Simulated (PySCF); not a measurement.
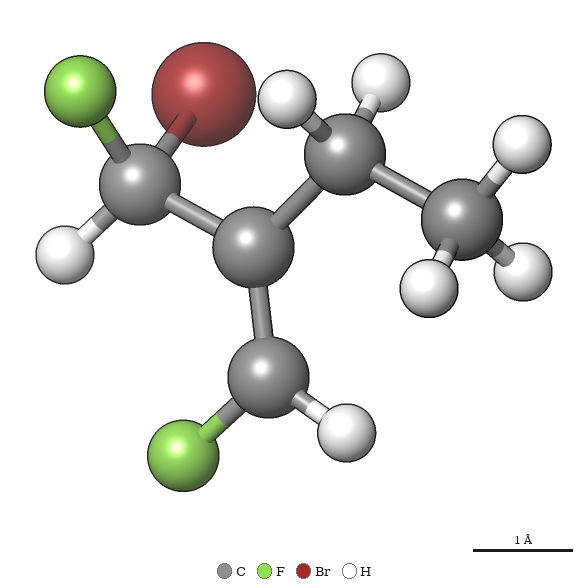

Rendered structure (ball-and-stick style). Every bond is drawn as one stick, whatever its order.

Computed geometry: GFN2-xTB optimisation. No frequency run is at hand to confirm it as a minimum.

**Count the atoms of each element.**

C5H7BrF2, 15 atoms: 5 carbon, 7 hydrogen, 1 bromine and 2 fluorine.

**Give the symmetry (Schoenflies symbol).**

C1.

**Name functional groups in it.**

Among them: alkene, C–F bond, C–Br bond.

**How many bonds of each kind are drawn?**

7 C–H, 4 C–C, 2 C–F, 1 C–Br.

**Give a SMILES string for it.**

CC/C(=C/F)[C@@H](F)Br

More results for the same structure follow; atom numbers are the same in all pictures, views and colours differ.

### Shape

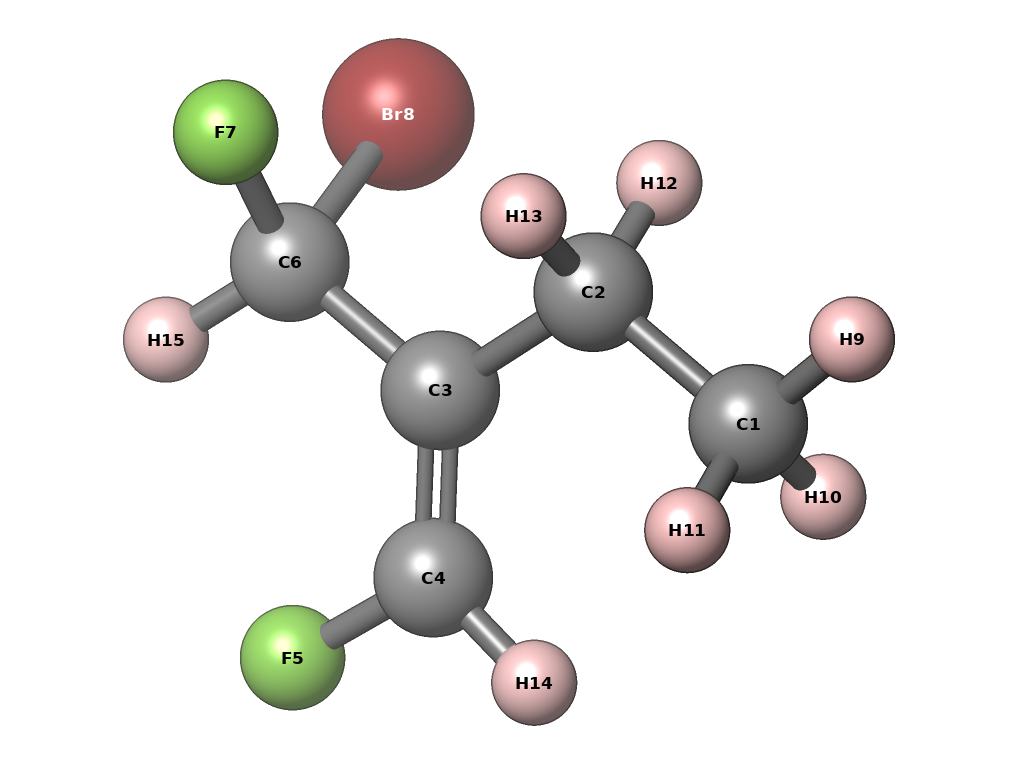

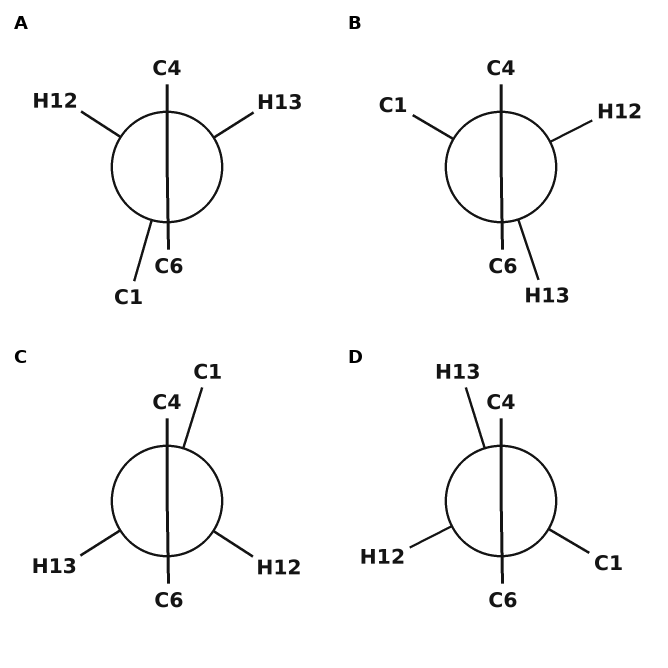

Distant atoms are faded towards the background colour. Bonds that would overlap in a projection are set slightly apart. No frequency run is at hand to confirm it as a minimum.

**Which Newman projection shows the view along C3–C2, with C3 in front?**

C. The torsion angle C6–C3–C2–C1 is −178°, antiperiplanar (anti).

### Electronic properties

No frequency run is at hand to confirm it as a minimum. Method: B3LYP/pcJ-1 (pcSseg-1 on Br), gas phase (PySCF 2.14.0).

Predict the main results.

- dipole moment: 2.44 D
- HOMO energy (Kohn–Sham orbital): −7.39 eV
- LUMO energy (Kohn–Sham orbital): −1.18 eV
- HOMO–LUMO gap: 6.21 eV

### Spin–spin coupling

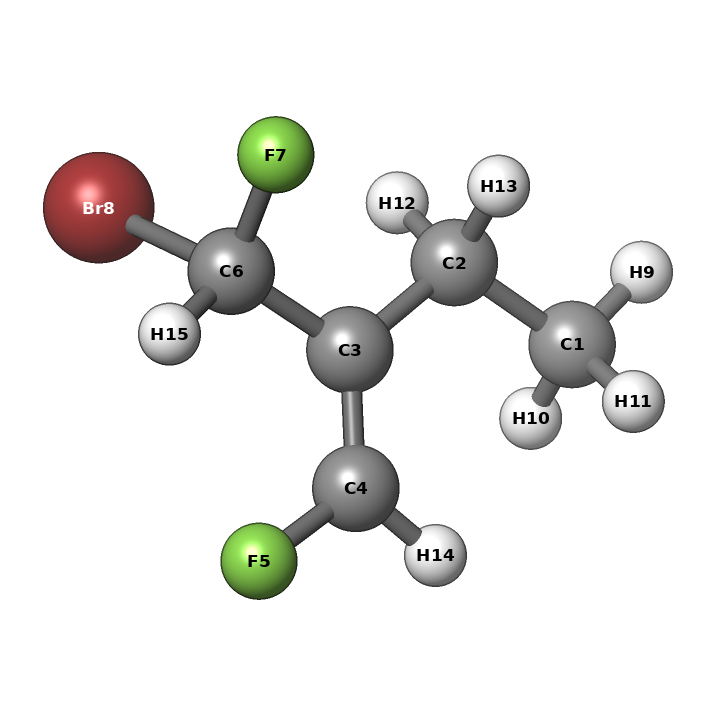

No frequency run is at hand to confirm it as a minimum. Level of theory: B3LYP/pcJ-1 (pcSseg-1 on Br) indirect spin-spin coupling, non-relativistic, gas phase (PySCF 2.14.0). Isotopes: 13C, 19F, 1H.

Give the spin–spin coupling constants of these pairs, with the number of bonds between them: C4/F5, C6/F7, C3/F5, C3/F7, F5/H14, F7/H15, C2/F7, C2/F5, C4/F7, F5/C6.

| pair | bonds apart | J (Hz) |
| --- | --- | --- |
| C4, F5 | 1 | −330.4 |
| C6, F7 | 1 | −319.8 |
| C3, F5 | 2 | −1.5 |
| C3, F7 | 2 | 19.7 |
| F5, H14 | 2 | 88.1 |
| F7, H15 | 2 | 56.3 |
| C2, F7 | 3 | 3.0 |
| C2, F5 | 3 | 0.5 |
| C4, F7 | 3 | 5.4 |
| F5, C6 | 3 | 16.8 |

Density functionals are unreliable for couplings to fluorine, so those rows may be far off.

### Quadrupole coupling

No frequency run is at hand to confirm it as a minimum. Electric field gradients from the ground-state density, B3LYP/pcJ-1 (pcSseg-1 on Br) (PySCF 2.14.0), non-relativistic apart from any core potentials.

Give the largest field-gradient component, the quadrupole coupling constant and the asymmetry for 79Br at Br8 (Q = 313 mb).

```csv
atom,V_zz (a.u.),e²qQ/h (MHz),η
Br8,7.653,562.8,0.02
```

The geometry is semi-empirical. Around Br such bond lengths and angles can be off by a tenth of an ångström or more and by several degrees, and values that hang on the shape move with them.

The PySCF run behind this (15 atoms in its input) needed 3.2 min on one thread of Arm Neoverse N1, with a peak memory of 1.4 GiB. The host was shared with other jobs, which can slow a run.
